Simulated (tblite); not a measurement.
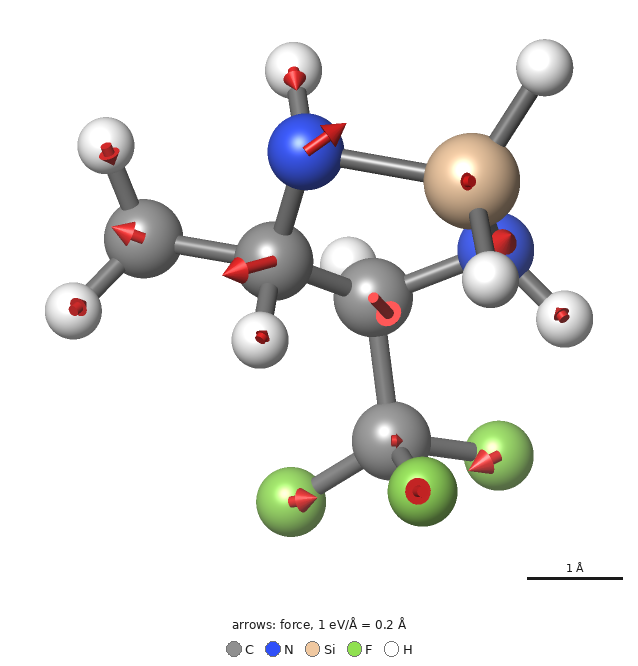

Starting geometry of C4H9F3N2Si with the computed forces as red arrows. A ball-and-stick model, seen at a tilt.

All numbers below come from tblite 0.8.0, GFN2-xTB geometry optimisation, gas phase. 

What follows when this structure is relaxed?

Answer. It isn't relaxed: the largest force vector, on a C atom, is 3.50 eV/Å. The final displacements have little in common with the starting forces (cosine between the two patterns 0.25). Over 108 geometry steps the energy falls by 121.5 kJ/mol. The largest move after the best rigid fit is that of an H atom, 1.46 Å. By element the largest moves are H 1.46 Å, F 0.52 Å, N 0.48 Å, Si 0.29 Å, C 0.23 Å. Some distances before and after: C–C 1.452 → 1.542 Å, N–Si 1.796 → 1.716 Å, C–F 1.400 → 1.344 Å, H–N 1.058 → 1.005 Å. Bond angles that change, for instance: Si–N–H 109.3° → 125.5°, Si–N–H 110.4° → 124.7°, C–N–Si 100.1° → 114.2°. Among other motions, torsion angles change about C–C by about 55°.

Cost: the GFN2-xTB geometry optimisation behind this (19 atoms in its input) took 1.1 s of wall time on one thread of Intel Xeon at 2.6 GHz, with a peak memory of 0.18 GiB. The host was shared with other jobs, which can slow a run.
